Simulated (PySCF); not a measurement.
Input file:

```
{"job": {"kind": "nmr", "xc": "PBE0", "basis": "pcSseg-1"}, "charge": 0, "multiplicity": 1}
C     -1.846057     1.203551     0.090353
O     -0.717303     0.594988    -0.488070
C     -0.445954    -0.714091    -0.014007
C     -1.396415    -1.685212    -0.478373
N     -2.141923    -2.457646    -0.876786
Si     1.323623    -1.026898    -0.712826
C      2.384783     0.286677     0.101889
C      1.862160     1.287555     0.731043
O      1.345666     2.143879     1.317955
H     -1.925458     2.190084    -0.361844
H     -2.758223     0.630802    -0.111457
H     -1.721919     1.308874     1.175376
H     -0.446373    -0.738091     1.088058
H      1.258551    -0.877644    -2.165872
H      1.768352    -2.364609    -0.306276
H      3.448892     0.226724    -0.024372
```

Launched as:

```sh
OMP_NUM_THREADS=1 python probes_run.py task.json out
```

Geometry: GFN2-xTB.

Computed with PBE0/pcSseg-1, SCF density, gas phase, non-relativistic (PySCF).

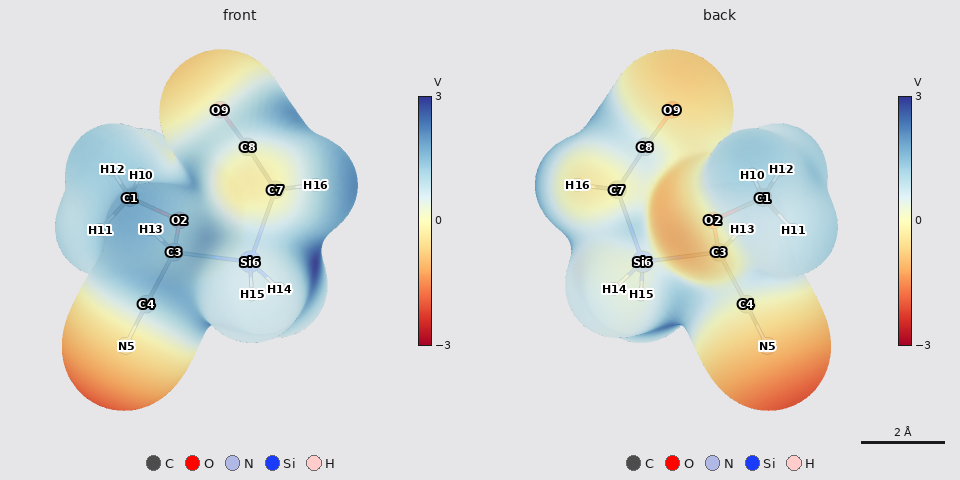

C5H7NO2Si. The molecular electrostatic potential painted on the density surface at 0.004 e/bohr³, seen from the front and from behind; the colour scale runs from red (negative) to blue (positive).

Where is the surface potential most negative and most positive?

Answer. The most negative region (about −2.0 V, or −46 kcal/mol for a unit charge) lies over N5, the most positive (about +2.6 V, or +60 kcal/mol for a unit charge) over Si6. N5 is a likely acceptor of a hydrogen bond.

Time and hardware: the PBE0/pcSseg-1 NMR shielding run behind this (16 atoms in its input) took 71 s of wall time on one thread of Arm Neoverse N1, with a peak memory of 0.91 GiB. The host was shared, so the time is rough.
